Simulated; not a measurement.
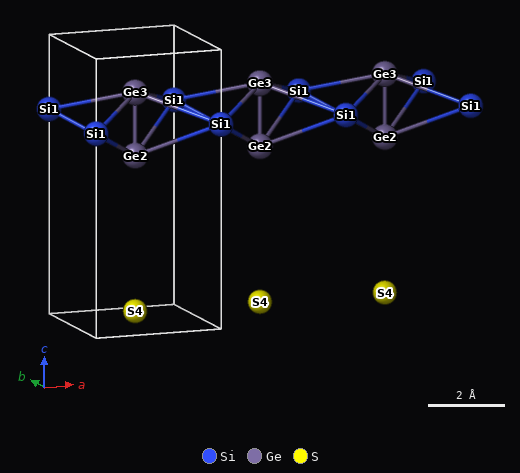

The input geometry (ball-and-stick view of the cell of the calculation, repeated 3 × 1 × 1, seen slightly off an axis; atoms are numbered from 1 in the order of the input). Near neighbours in the crystal (not all of them lie inside the picture): Si has 8 Ge at 2.58 to 2.71 Å; Ge has 1 Ge at 1.70 Å and 4 Si at 2.71 Å; Ge has 1 Ge at 1.70 Å, 1 S at 1.63 Å and 4 Si at 2.58 Å; S has 1 Ge at 1.63 Å.

**Single-point calculation of Ge₂SiS**

The run: single-point calculation of Ge₂SiS (4 atoms in the cell). Method and program: DFT PBE, scalar-relativistic, plane waves, PAW, no spin polarisation.

The structure was made by a generator, so it may or may not be a known phase. Figures and captions count atoms from 1; the log counts them from 0 in places.

**What the program printed**
```
Engine: dft, aarch64-unknown-linux-gnu
Pseudopotentials: kind: paw
Pseudopotential: Si, paw, valence charge 4, recommended cutoff 420 eV (normal), Si.paw
Pseudopotential: Ge, paw, valence charge 14, recommended cutoff 420 eV (normal), Ge.paw
Pseudopotential: S, paw, valence charge 6, recommended cutoff 420 eV (normal), S.paw
Functional definition: PBE
  parameter kappa = 0.804
  parameter beta = 0.06672455060314922
  exchange = pbe_x(kappa = kappa, mu = beta*pi^2/3)
  correlation = pbe_c(beta = beta)
Crystal: 4 atoms, lattice volume = 93.555 Å³
Basis set: ecut = 420 eV, 1813 PW (Γ), exchange–correlation on 48×48×108 points (8 copies of the dense FFT grid, shifted against one another)
Bands: 23, of which v1, the nominal top of the filled ones, is band 19 counted from 1 (18 counted from 0)
Symmetry: 8 space group operations
Space group: P4mm (ITA 99), of the structure as read, at distance tolerance 4.5e-5 Å
k-points: 20 of 72
Non-local potential: Si, projectors of the file, l = 0: 2, l = 1: 2, l = 2: 2
Non-local potential: Ge, projectors of the file, l = 0: 2, l = 1: 2, l = 2: 3, l = 3: 1
Non-local potential: S, projectors of the file, l = 0: 2, l = 1: 2, l = 2: 2
PAW form: soft (Blöchl's): semilocal exchange-correlation on the pseudo side does not see the compensation charge
PAW one-centre angular grid: Si, 110 points (default); XC on 64 Gauss nodes
PAW one-centre angular grid: Ge, 590 points (default); XC on 64 Gauss nodes
PAW one-centre angular grid: S, 110 points (default); XC on 64 Gauss nodes
Initial density: superposition of atomic densities (neutral atoms: chi_scale 0, normalization atom), corrected by the library's trained network
Initial wavefunctions: pseudopotential atomic-orbital guess
Functional: x = pbe(κ = 0.804, μ = 0.2195149727645171), c = pbe(β = 0.06672455060314922)
SCF iter   1: F=—  HF=-10114.153376 eV  |F-HF|=—  |Δ(HF+E_count)|=         —  Δρ=5.88e-3  dr2=9.80e-2  ethr=1.77e-3  ⟨swp⟩=7.7  Hψ=2600  notcnv=0
preconditioner: auto → LDOS  [metal: Δε(μ)=0.060 eV  Ē_g=9.090 eV  σ=0.100 eV  W_gap=0.31  n_scr=16 (ndim 8)  ℏωp=16.3 eV  f_vac=0.207  D(μ)=1.96/eV (n_scr^D=8)  β→1.0]
SCF iter   2: F=—  HF=-10114.133632 eV  |F-HF|=—  |Δ(HF+E_count)|=   1.97e-2  Δρ=3.14e-3  dr2=1.58e-2  ethr=2.58e-4  ⟨swp⟩=2.1  Hψ=957  notcnv=0  defer=4
SCF iter   3: F=—  HF=-10114.130485 eV  |F-HF|=—  |Δ(HF+E_count)|=   3.15e-3  Δρ=1.49e-3  dr2=4.99e-3  ethr=4.16e-5  ⟨swp⟩=2.0  Hψ=894  notcnv=0  defer=4
SCF iter   4: F=—  HF=-10114.129114 eV  |F-HF|=—  |Δ(HF+E_count)|=   1.37e-3  Δρ=6.58e-4  dr2=1.13e-3  ethr=1.31e-5  ⟨swp⟩=2.0  Hψ=726  notcnv=0  defer=4
SCF iter   5: F=—  HF=-10114.128875 eV  |F-HF|=—  |Δ(HF+E_count)|=   2.39e-4  Δρ=1.78e-4  dr2=8.20e-5  ethr=2.97e-6  ⟨swp⟩=2.4  Hψ=640  notcnv=0  defer=4
SCF iter   6: F=—  HF=-10114.129031 eV  |F-HF|=—  |Δ(HF+E_count)|=   1.56e-4  Δρ=6.41e-5  dr2=1.08e-5  ethr=2.16e-7  ⟨swp⟩=2.2  Hψ=655  notcnv=0  defer=4
SCF iter   7: F=—  HF=-10114.129030 eV  |F-HF|=—  |Δ(HF+E_count)|=   1.67e-6  Δρ=2.21e-5  dr2=6.57e-7  ethr=2.85e-8  ⟨swp⟩=2.0  Hψ=573  notcnv=0  defer=4
SCF iter   8: F=-10114.129030 eV  HF=-10114.129030 eV  |F-HF|=2.08e-8  |Δ(HF+E_count)|=   7.13e-8  Δρ=5.83e-6  dr2=4.78e-8  ethr=2.63e-10  ⟨swp⟩=8.4  Hψ=2390  notcnv=0
SCF 1 converged in 8 iterations: F = -10114.129030 eV  dr2 = 4.78e-8
  greatest PAW one-centre occupation: 1.002 electrons in one spin orbital (limit 2), on the Ge atom at site 2 (counted from 0), in its partial waves of l = 2
SCF converged after 8 iterations
Free energy (F): -10114.129030 eV
Harris-Foulkes:  -10114.129030 eV  (|F-HF|=2.08e-8)
Internal energy: -10114.117867 eV  (E = F + TS)
E sigma→0 (E₀):  -10114.123448 eV
Entropy (-TS):   -0.011163 eV (-2.791 meV/atom)
Fermi energy:    5.613453 eV
--- Per-component energies (eV) ---
  E_band       = -404.329387
  E_kinetic    = 393.804488
  E_local      = -7880.518394  (includes V_loc(G=0)·N_el)
  E_nonlocal   = 901.501165
  E_hartree    = 3541.541140
  E_xc         = -314.107754
  E_vxc        = -276.572150  (∫ρ·V_xc dr)
  E_paw        = -5149.114250  (= ΣΔE_a)
  E_vpaw       = -625.623810  (= ΣTr[D̂ρ^β])
  E_aug_tail   = 0.000620  (compensation charges beyond the density's cutoff)
  E_ewald      = -1607.224881
  E_smearing   = -0.011163  (= −TS)
  E_closure    = -0.000000  (closes the sum)
  Σ components = -10114.129030   (vs F -10114.129030, Δ=0.00e0)
--- Forces (eV/Å), atoms counted from 1 ---
  atom   1  Si    -0.00000000     0.00000000    -1.61373060
  atom   2  Ge    -0.00000000    -0.00000000   -28.05471339
  atom   3  Ge     0.00000000    -0.00000000     1.88346259
  atom   4  S      0.00000000     0.00000000    27.78509779
  max |Σ_I F_I| component: 1.16e-4 eV/Å
--- Stress (GPa, compression-positive) ---
        9.652210       0.000000       0.000000
        0.000000       9.652210       0.000000
        0.000000       0.000000     161.567686
  P = ⅓ Tr σ = 60.2907 GPa (602.907 kbar)
--- Band table (eV; the first three rows and the last of 20) ---
  k-point 0: bands = ["-22.0087", "-20.8256", "-20.8256", "-20.0968", "-20.0913", "-19.0138", "-19.0138", "-19.0074", "-19.0004", "-18.9965", "-10.3793", "-7.4604", "-0.8234", "1.6663", "1.6663", "2.1161", "3.1463", "4.9970", "4.9970", "6.8798", "7.9409", "10.5499", "10.5499"]
  k-point 1: bands = ["-22.0086", "-20.8256", "-20.8256", "-20.0968", "-20.0913", "-19.0138", "-19.0138", "-19.0074", "-19.0006", "-18.9965", "-10.3759", "-7.4795", "-0.5732", "1.6705", "1.6705", "1.8707", "2.8309", "4.9746", "4.9746", "7.1489", "7.9457", "10.6620", "10.6620"]
  k-point 2: bands = ["-22.0083", "-20.8287", "-20.8253", "-20.0934", "-20.0926", "-19.0153", "-19.0137", "-19.0043", "-18.9982", "-18.9981", "-10.1928", "-7.2772", "-0.7593", "-0.5314", "1.8992", "2.8260", "3.3122", "4.8423", "5.1325", "7.0633", "9.2587", "9.5418", "10.4251"]
  k-point 19: bands = ["-22.0058", "-20.8359", "-20.8359", "-20.1125", "-20.0627", "-19.0188", "-19.0188", "-19.0121", "-18.9878", "-18.9782", "-8.9463", "-5.2869", "-1.6209", "-1.6209", "-0.9192", "1.0595", "2.5592", "2.5592", "4.5897", "5.7417", "7.3454", "7.3454", "12.3985"]
```

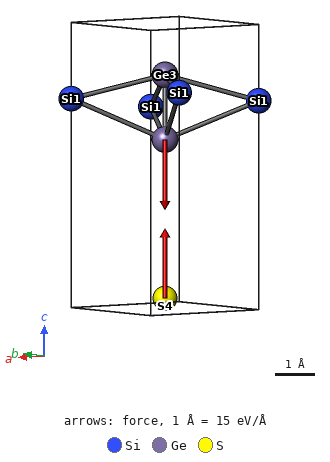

Forces on the atoms as red arrows (ball-and-stick view of the cell of the calculation, seen at an oblique angle; atoms are numbered from 1 in the order of the input); the smallest are left out. The largest act on Ge2 (28.05 eV/Å); S4 (27.79 eV/Å). The geometry is not a stationary point of this energy.

This output came from the following input.

**The input**
```yaml
crystal:
  lattice:
    - [3.52595475, 0.0, 0.0]
    - [0.0, 3.52595475, 0.0]
    - [0.0, 0.0, 7.52515274]
  atoms:
    - { symbol: Si, position: [0.0, 0.0, 0.73265903] }
    - { symbol: Ge, position: [0.5, 0.5, 0.59316408] }
    - { symbol: Ge, position: [0.5, 0.5, 0.8196596] }
    - { symbol: S, position: [0.5, 0.5, 0.03642511] }
basis:
  ecutwfc: 420
kpoints:
  mp_grid: { grid: [6, 6, 2] }
hamiltonian:
  xc: pbe
scf:
  occupations: { method: gaussian, width: 0.1 }
  lower_state_search: "off"
output:
  forces: true
  stress: true
  eigenvalues: true
```

Launch command:
```bash
dft run input.yaml --threads 1 --pin off --max-ram 2560MiB --backend cpu --events-out ev --progress --plain --runs-dir out
```

**Summary**

```tsv
quantity	value
outcome	converged
space group (tolerance 0.01 Å)	P4mm (99)
electrons treated	38
free energy	−10114.1290 eV
Fermi energy	5.613 eV
gap on the k-point mesh	none (metallic)
pressure	60.29 GPa
largest force (length of the vector)	28.055 eV/Å
hardware	1 thread of Arm Neoverse V2, 24 GiB of memory available, shared host
wall time	3.6 s
peak memory	0.31 GiB
```
